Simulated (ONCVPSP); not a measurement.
# Pseudopotential generation for Ga

Gallium (Ga, Z = 31), core [Ar] 3d10, reference valence 4s2 4p1, valence charge 3. Computed at this level: ONCV potential, LDA (Perdew-Zunger), scalar-relativistic, made with ONCVPSP 4.0.1.

### Input
```
# ATOM AND REFERENCE CONFIGURATION
# atsym  z   nc   nv     iexc    psfile
  Ga 31.00    6    2        3      upf
#
#   n    l    f
    1    0    2.00
    2    0    2.00
    2    1    6.00
    3    0    2.00
    3    1    6.00
    3    2   10.00
    4    0    2.00
    4    1    1.00
#
# PSEUDOPOTENTIAL AND OPTIMIZATION
# lmax
    1
#
#   l,   rc,      ep,       ncon, nbas, qcut
    0    1.50    0.00    5    9    4.20
    1    2.35    0.00    4    8    3.30
#
# LOCAL POTENTIAL
# lloc, lpopt,  rc(5),   dvloc0
    4    3    1.20    0.00
#
# VANDERBILT-KLEINMAN-BYLANDER PROJECTORs
# l, nproj, debl
    0    3    2.30
    1    2    2.70
#
# MODEL CORE CHARGE
# icmod, fcfact, rcfact
    3    5.75    1.25
#
# LOG DERIVATIVE ANALYSIS
# epsh1, epsh2, depsh
   -2.00    5.00    0.02
#
# OUTPUT GRID
# rlmax, drl
    6.00    0.01
#
# TEST CONFIGURATIONS
# ncnf
    4
# nvcnf
#   n    l    f
    2
    4    0    2.00
    4    1    0.00
#
    2
    4    0    1.00
    4    1    0.00
#
    2
    4    0    2.00
    4    1    0.50
#
    2
    4    0    1.00
    4    1    2.00
#
```

Hardware: 1 CPU thread, shared host.

Command:
```bash
oncvpsp.x < Ga.dat > Ga.out
```

### Output (extracts)
```
ONCVPSP  (Optimized Norm-Conservinng Vanderbilt PSeudopotential)
scalar-relativistic version 4.0.1

#   n    l    f        energy (Ha)
    1    0    2.00    -3.7523611E+02
    2    0    2.00    -4.6306528E+01
    2    1    6.00    -4.0358637E+01
    3    0    2.00    -5.4179266E+00
    3    1    6.00    -3.6254332E+00
    3    2   10.00    -7.1296863E-01
    4    0    2.00    -3.3715579E-01
    4    1    1.00    -1.0062281E-01

Reference configufation results
  iterations    30
  all-electron total energy (Ha)   -1.94111837D+03

Begin loop to  construct optimized pseudo wave functions
and semi-local pseudopoentials for all angular momenta

   Wellstate for l =  0  n =  6
     eigenvalue =   1.9628
     asymptotic potential =   2.4628
     half-point radius =  3.9540

   Wellstate for l =  0  n =  6
     eigenvalue =   4.2628
     asymptotic potential =   4.7628
     half-point radius =  2.7749

Calculating optimized projector #   1

 for l=   0

    Fraction of norm inside rc  0.164713
    Optimizing pswf for qcut=   4.20 a_B^-1,  ecut=   8.83 Ha
    Residual kinetic energy error=  4.02D-03 Ha

    Energy error per electron        Cutoff
         Ha          eV             Ha
         0.01000     0.27211        4.85
         0.00100     0.02721       74.28
         0.00010     0.00272       98.40
         0.00001     0.00027      109.77

Calculating optimized projector #   2

 for l=   0

    Fraction of norm inside rc  0.090905
    Optimizing pswf for qcut=   4.20 a_B^-1,  ecut=   8.83 Ha
    Residual kinetic energy error=  7.54D-03 Ha

    Energy error per electron        Cutoff
         Ha          eV             Ha
         0.01000     0.27211        8.39
         0.00100     0.02721       12.96
         0.00010     0.00272      112.11
         0.00001     0.00027      133.61

Calculating optimized projector #   3

 for l=   0

    Fraction of norm inside rc  0.097740
    Optimizing pswf for qcut=   4.20 a_B^-1,  ecut=   8.83 Ha
    Residual kinetic energy error=  1.26D-01 Ha

    Energy error per electron        Cutoff
         Ha          eV             Ha
         0.01000     0.27211       11.98
         0.00100     0.02721       26.59
         0.00010     0.00272      141.09
         0.00001     0.00027      169.56

   Wellstate for l =  1  n =  6
     eigenvalue =   2.5994
     asymptotic potential =   3.0994
     half-point radius =  3.8064

Calculating optimized projector #   1

 for l=   1

    Fraction of norm inside rc  0.272300
    Optimizing pswf for qcut=   3.31 a_B^-1,  ecut=   5.46 Ha
    Residual kinetic energy error=  1.79D-04 Ha

    Energy error per electron        Cutoff
         Ha          eV             Ha
         0.01000     0.27211        1.38
         0.00100     0.02721        2.42
         0.00010     0.00272        7.89
         0.00001     0.00027       33.01

Calculating optimized projector #   2

 for l=   1

    Fraction of norm inside rc  0.189504
    Optimizing pswf for qcut=   3.31 a_B^-1,  ecut=   5.46 Ha
    Residual kinetic energy error=  2.71D-02 Ha

    Energy error per electron        Cutoff
         Ha          eV             Ha
         0.01000     0.27211        6.97
         0.00100     0.02721       23.51
         0.00010     0.00272       45.31
         0.00001     0.00027       51.34

Construct Vanderbilt / Kleinmman-Bylander projectors

B matrix Hermiticity error, ll=   0
   1   2   -1.0967E-04
   1   3   -2.7810E-04
   2   3   -1.2896E-04

  Orthonormal projector coefficients  4.3468E+01 -1.8948E+01  4.5742E+00

B matrix Hermiticity error, ll=   1
   1   2   -8.9411E-05

  Orthonormal projector coefficients  4.2753E+00  6.7616E-01

Model core correction analysis
  based on d2Exc/dn_idn_j

d2excae - all-electron derivatives

   -2.958757D-02   -2.285837D-02
   -2.285487D-02   -2.725872D-02

d2excps - pseudofunction derivatives with no core correction

   -4.496659D-02   -2.944595D-02
   -2.944876D-02   -3.043599D-02

rms 2nd derivative error    9.130785E-03

rmatch, rhocmatch    1.7270    0.4142

Teter function model core charge with specified parameters

d2excps - pseudofunction derivatives with core correction

   -3.388052D-02   -2.479021D-02
   -2.478700D-02   -2.833100D-02

rms 2nd derivative error    2.600206E-03

Pseudoatom total energy   -2.180096

Diagnostic tests using Vanderbilt-Kleinman-Bylander pseudopotentials
  1 or more projectors used as specified by nproj input data

   l    rcore       rmatch      e in        delta e   norm test  slope test

   0   1.5050309   1.5507269  -0.3371558   0.0000015   1.0000336   1.0000179
run_diag: lschvkbbe ERROR   2   1   0  60  1.96284421E+00  1.71655979E+00
   0   1.5050309   1.5507269   1.9628442  -0.2462844   0.1095513   0.1390507
run_diag: lschvkbbe ERROR   3   2   0  60  4.26284421E+00  3.78655979E+00
   0   1.5050309   1.5507269   4.2628442  -0.4762844   0.6125157   1.0696941

   1   2.3571867   2.4287560  -0.1006228   0.0000000   1.0000097   0.9999908
   1   2.3571867   2.4287560   2.5993772   0.0000356   1.0001557   1.0001557

 Testing for bound ghosts
   n   l    E NL Schr. Eq   E Basis Diag.   E Cutoff

       0                       -5.429901    196.28  WARNING - GHOST(-)
   1   0       -0.337154       -0.307129    196.28

   2   1       -0.100623       -0.090670     54.14

 Testing for highly-localized positive-energy ghosts
       l    <radius>/rc     E Basis Diag.   E Cutoff

       0        0.879568      170.023430    196.28  WARNING - GHOST(+)

Test configuration 0

   n   l     f        eae           eps        diff
   1   0  2.0000 -375.23610779
   2   0  2.0000  -46.30652812
   2   1  6.0000  -40.35863702
   3   0  2.0000   -5.41792660
   3   1  6.0000   -3.62543321
   3   2 10.0000   -0.71296863
   4   0  2.0000   -0.33715579   -0.33715433    1.45D-06
   4   1  1.0000   -0.10062281   -0.10062279    1.99D-08

    Total energies and differences
      AE_ref= -1.94111837D+03  AE_tst= -1.94111837D+03  dif=  0.00D+00
      PS_ref= -2.18009571D+00  PS_tst= -2.18009571D+00  dif=  4.44D-16
      PSP excitation error= -4.44D-16

Test configuration 1

   n   l     f        eae           eps        diff
   1   0  2.0000 -375.54603291
   2   0  2.0000  -46.61347225
   2   1  6.0000  -40.66598189
   3   0  2.0000   -5.72554829
   3   1  6.0000   -3.93315536
   3   2 10.0000   -1.01987552
   4   0  2.0000   -0.61220096   -0.61331069   -1.11D-03

    Total energies and differences
      AE_ref= -1.94111837D+03  AE_tst= -1.94090198D+03  dif=  2.16D-01
      PS_ref= -2.18009571D+00  PS_tst= -1.96361229D+00  dif=  2.16D-01
      PSP excitation error= -9.00D-05

Test configuration 2

   n   l     f        eae           eps        diff
   1   0  2.0000 -375.99705519
   2   0  2.0000  -47.05460604
   2   1  6.0000  -41.10797129
   3   0  2.0000   -6.17040259
   3   1  6.0000   -4.37790881
   3   2 10.0000   -1.46027975
   4   0  1.0000   -0.97301767   -0.97886595   -5.85D-03

    Total energies and differences
      AE_ref= -1.94111837D+03  AE_tst= -1.94011176D+03  dif=  1.01D+00
      PS_ref= -2.18009571D+00  PS_tst= -1.17000056D+00  dif=  1.01D+00
      PSP excitation error= -3.49D-03

Test configuration 3

   n   l     f        eae           eps        diff
   1   0  2.0000 -375.37951405
   2   0  2.0000  -46.44890294
   2   1  6.0000  -40.50115566
   3   0  2.0000   -5.56058300
   3   1  6.0000   -3.76813609
   3   2 10.0000   -0.85541291
   4   0  2.0000   -0.46680267   -0.46713798   -3.35D-04
   4   1  0.5000   -0.21400126   -0.21402486   -2.36D-05

    Total energies and differences
      AE_ref= -1.94111837D+03  AE_tst= -1.94104045D+03  dif=  7.79D-02
      PS_ref= -2.18009571D+00  PS_tst= -2.10216369D+00  dif=  7.79D-02
      PSP excitation error= -9.45D-06

Test configuration 4

   n   l     f        eae           eps        diff
   1   0  2.0000 -375.30701372
   2   0  2.0000  -46.37438575
   2   1  6.0000  -40.42656668
   3   0  2.0000   -5.48842597
   3   1  6.0000   -3.69584067
   3   2 10.0000   -0.78150594
   4   0  1.0000   -0.37779357   -0.37859583   -8.02D-04
   4   1  2.0000   -0.12861191   -0.12902026   -4.08D-04

    Total energies and differences
      AE_ref= -1.94111837D+03  AE_tst= -1.94087537D+03  dif=  2.43D-01
      PS_ref= -2.18009571D+00  PS_tst= -1.93685182D+00  dif=  2.43D-01
      PSP excitation error= -2.40D-04
```

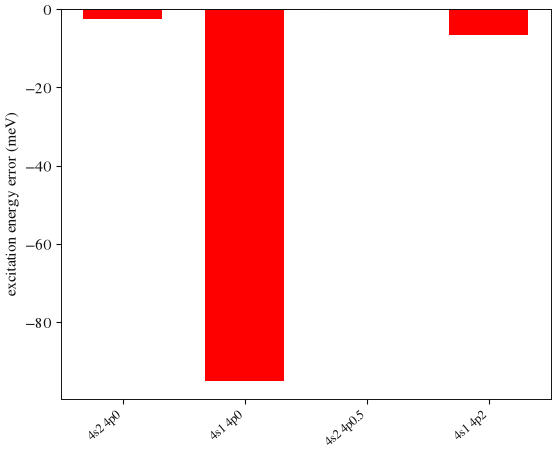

*Errors, all-electron minus pseudo, of the energies of valence configurations relative to the unpolarised reference 4s2 4p1.*

- Worst configuration: 4s1 4p0 (charge +2): the error is -95 meV on an all-electron energy of +27.39 eV relative to the reference, or 0.35 %.
- Configurations within 10 meV and within 50 meV: 3 and 3 of 4. The potential isn't sound: its ghost test gives GHOST(-) flagged for s at -147.8 eV; no localised positive-energy state flagged (flags above 300 eV left out).

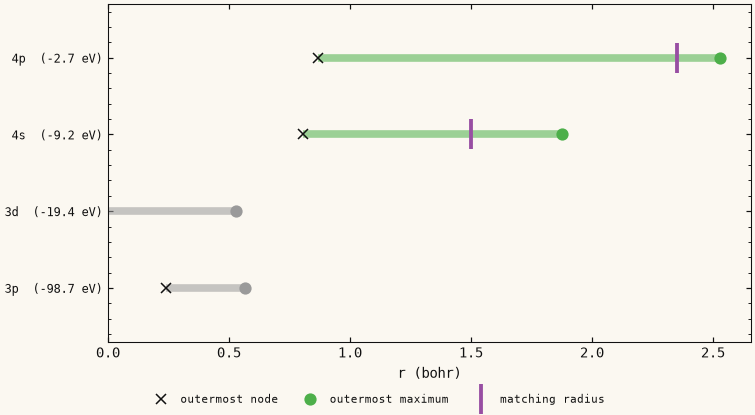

*Outer shells of the all-electron reference atom: each bar runs from the outermost node (or the nucleus) to the outermost maximum of u(r); the tick is the radius chosen for the pseudo-wave. Shells without a tick have no pseudo-wave of their own. Levels, nodes and maxima are from ld1.x, scalar-relativistic.*

- Radii against the shells: 4s: 1.50 bohr, between node and maximum; 4p: 2.35 bohr, between node and maximum.

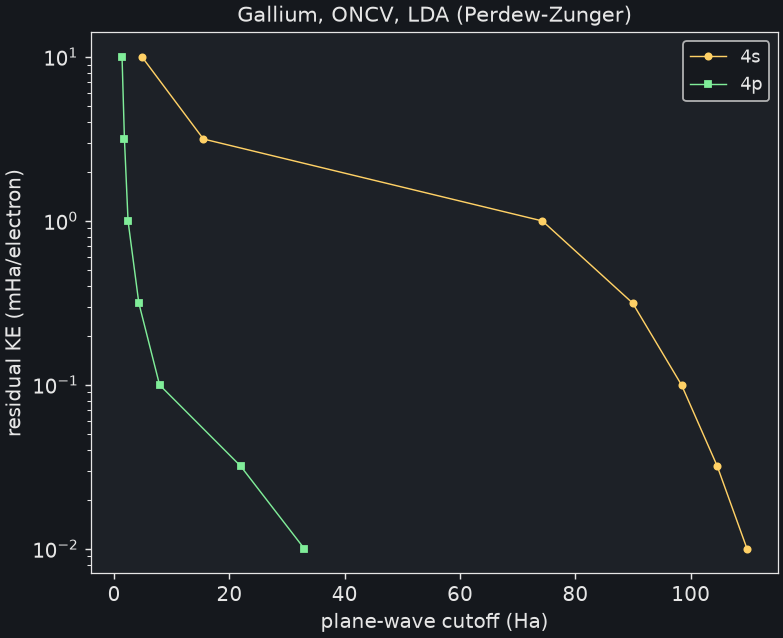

*Residual kinetic energy of the pseudo-waves (the first of each channel, and further valence shells) beyond the plane-wave cutoff, as the generator prints it.*

- Cutoffs for the occupied states: 74 Ha for 1 mHa and 98 Ha for 0.1 mHa per electron. The first is set by 4s.
- Hardest wave at 1 mHa per electron: 4s, with rc = 1.50 bohr and qcut = 4.2 1/bohr. The optimisation minimises, but can't always remove, the kinetic energy above qcut²/2 = 8.8 Ha, and a larger rc would as a rule soften the wave at some cost in transferability.
- Cutoffs for 1 mHa per electron: 4s: 74 Ha; 4p: 2.4 Ha.

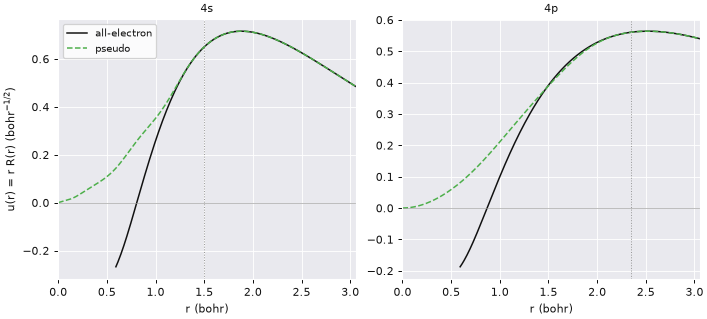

*Pseudo-waves (dashed) against the all-electron radial functions (solid). Dotted lines mark the matching radii. The innermost oscillations of some all-electron curves aren't drawn.*

Pseudo-waves: 4s has no node; 4p has no node.

### Key numbers

- outcome: generated, with a ghost state
- cutoffs needed: 74 Ha and 98 Ha (the cutoffs at which the residual kinetic energy of the hardest occupied pseudo-wave falls to 1 and 0.1 mHa per electron)
- ghost test: GHOST(-) flagged for s at -147.8 eV; no localised positive-energy state flagged (flags above 300 eV left out)
- largest excitation error: -95 meV (all-electron minus pseudo) for 4s1 4p0, out of 4 test configurations
- rms error of d²Exc/dni dnj: 9.13 mHa without and 2.60 mHa with the model core
- range over which the phases arctan(r R′/R) at the test radius agree within 0.05 rad (a looser test near the poles than one of phase shifts): s: over the whole range computed; p: up to about 4.7 Ha; d: not judged, local potential alone; f: not judged, local potential alone
- wall time: 2.5 s

### Notes

The potential has a bound ghost state, so it can't be used as it stands.
